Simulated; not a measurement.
## Electronic structure of C2H5FGe in real space

The calculation's input:

```
crystal:
  periodic: [false, false, false]
  atoms:
    - {symbol: F, position_ang: [0.576071, -0.299954, -1.963816]}
    - {symbol: C, position_ang: [0.026402, 0.347006, -0.891234]}
    - {symbol: C, position_ang: [0.834020, 0.335546, 0.380382]}
    - {symbol: Ge, position_ang: [-0.871736, -0.611664, 0.555887]}
    - {symbol: H, position_ang: [-0.390617, 1.305055, -1.191644]}
    - {symbol: H, position_ang: [1.687205, -0.336037, 0.359509]}
    - {symbol: H, position_ang: [1.038913, 1.283487, 0.866307]}
    - {symbol: H, position_ang: [-2.044225, 0.058140, 1.260457]}
    - {symbol: H, position_ang: [-0.767531, -2.127878, 0.607152]}
basis:
  gaussian: {orbitals: def2-TZVPP}
hamiltonian: {xc: pbe0, dispersion: d4}
output: {orbitals: {seedname: orbitals}}
```

Launched as:

```sh
dft run in.yaml --threads 4 --pin off --events-out ev --progress --plain --max-ram 10444MiB
```

Geometry: PBE0-D4/def2-TZVP.

Theory: RKS PBE0-D4/def2-TZVPP.

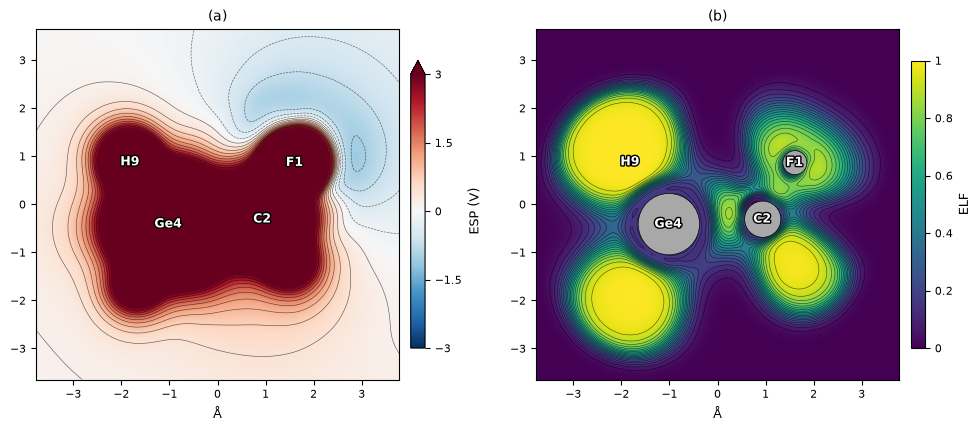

Figure 1. (a) electrostatic potential; (b) ELF on the plane of atoms C2, Ge4 and H9. Grey discs cover the atomic cores in the ELF map.

Interpret the plot.

- The section cuts through F, C, Ge and H sites.
- C–F (1.37 Å): the ELF peaks at about 0.85 between the atoms, as expected for a polar covalent bond.
- C–Ge (1.95 Å): the ELF peaks at about 0.85 in the valence shell of C, 0.7 Å from its nucleus, and is about 0.55 at the midpoint.
- Ge–H (1.52 Å): the ELF climbs to about 1 towards the hydrogen.
- The ELF also peaks beside F1, away from the bonds: lone-pair regions.
- In this plane, outside the dense part of the molecule, the potential is most negative (−1.1 V) near F1.

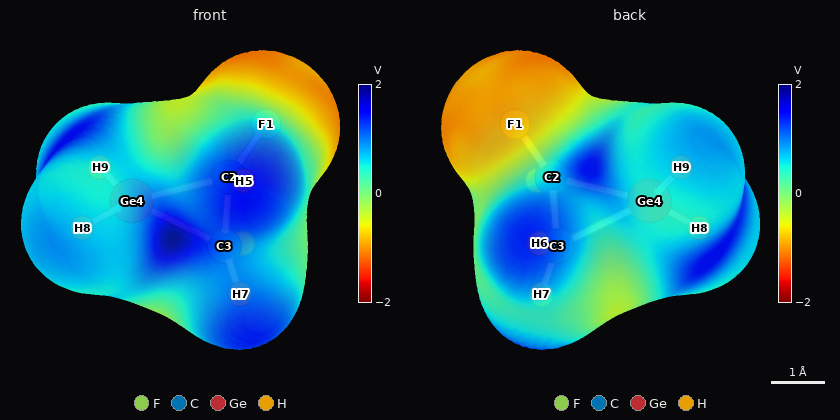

Figure 2. The molecular electrostatic potential painted on the density surface at 0.004 e/bohr³, seen from the front and from behind; the colour scale runs from red (negative) to blue (positive).

Describe the electrostatic potential map.

The most negative region (about −1.1 V) lies over F1, the most positive (about +1.7 V) over Ge4.

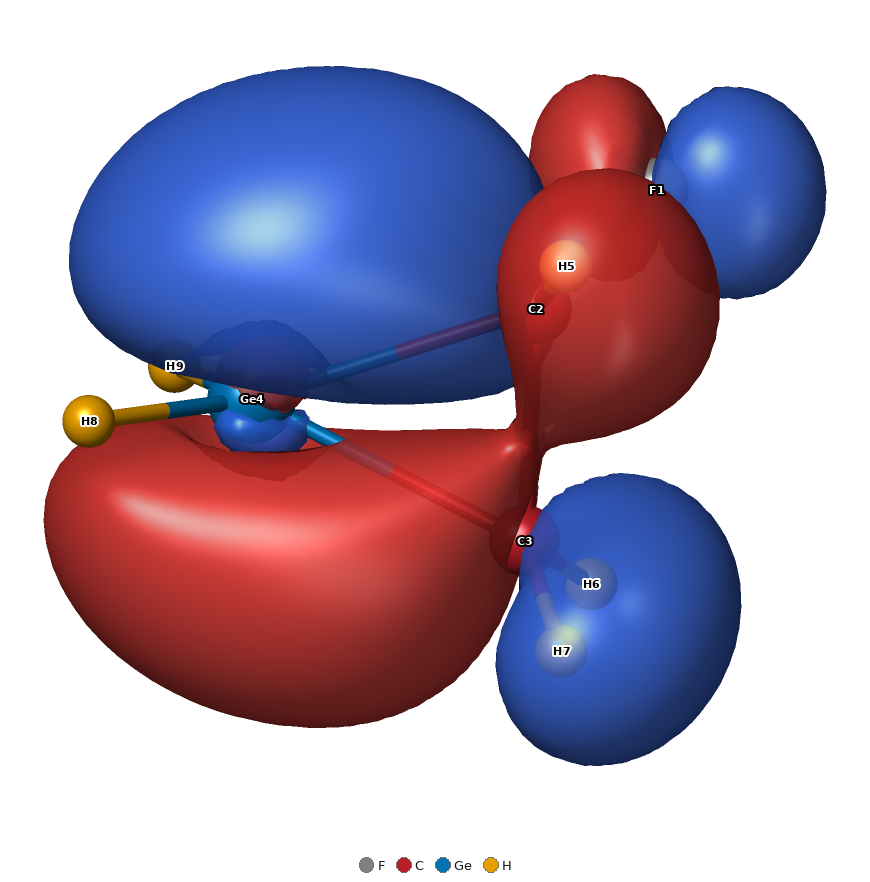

Figure 3. The HOMO at ±0.08 Å⁻³ᐟ² (red and blue are the two phases), seen across its widest extent.

Describe this orbital and give its energy.

By Hirshfeld shares it lies mainly on Ge4 (about 40 %), C2 (about 20 %), C3 (about 20 %) and F1 (about 10 %). Its energy is −6.65 eV.

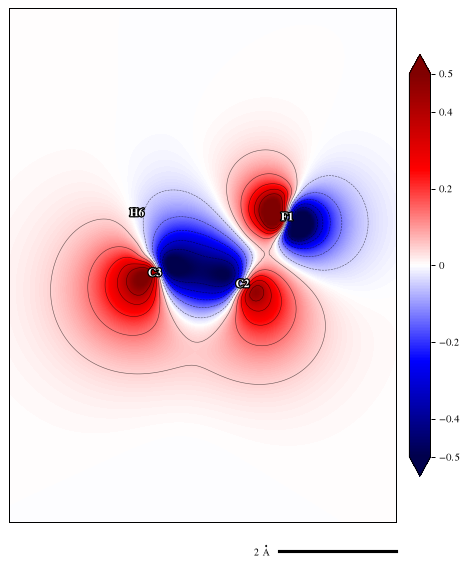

Figure 4. The HOMO−1 on the plane of atoms F1, C2 and C3 (values in Å⁻³ᐟ²; the overall sign is arbitrary).

Where does this orbital lie, and at what energy?

By Hirshfeld shares it lies mainly on C3 (about 30 %), C2 (about 20 %), F1 (about 15 %) and Ge4 (about 15 %). Its energy is −8.42 eV.

The PBE0-D4/def2-TZVPP single point behind this (9 atoms in its input) took 2.3 s of wall time on 4 threads of Arm Neoverse V2. The host was shared, so the time is rough. The program was a development build.
